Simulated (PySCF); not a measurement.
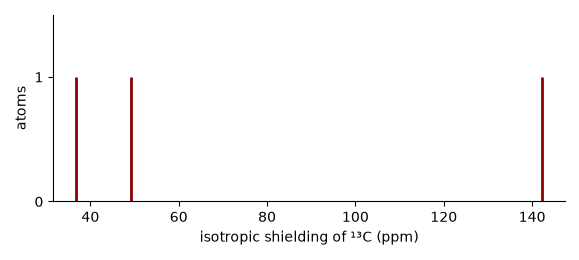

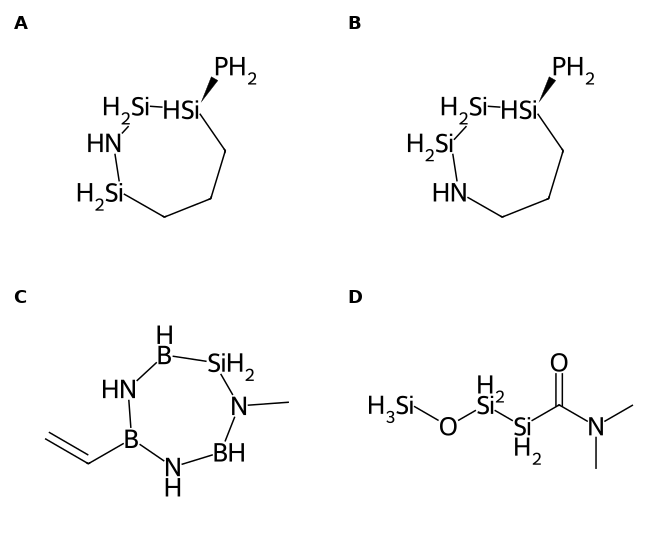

The sticks are computed shieldings of one of the molecules, for one fixed geometry (GFN2-xTB) with near-equal lines merged to their mean. Low shielding means a high chemical shift. Method: GIAO PBE0/pcSseg-1 NMR shielding, non-relativistic, gas phase (PySCF 2.14.0).

Question: Match the spectrum to a structure.

Answer: C, `C=CB1NB[SiH2]N(C)BN1`. Its 3 C atoms give lines at 36.8, 49.3, 142.2 ppm.

The geometry is semi-empirical. Around B, P, Si such bond lengths and angles can be off by a tenth of an ångström or more and by several degrees, and values that hang on the shape move with them.

Timing: 4 timed runs behind this (PBE0/pcSseg-1 NMR shielding; inputs of 22 atoms) needed 99 s to 2.1 min of wall time each, on one thread of Arm Neoverse N1. The hosts were shared with other jobs.
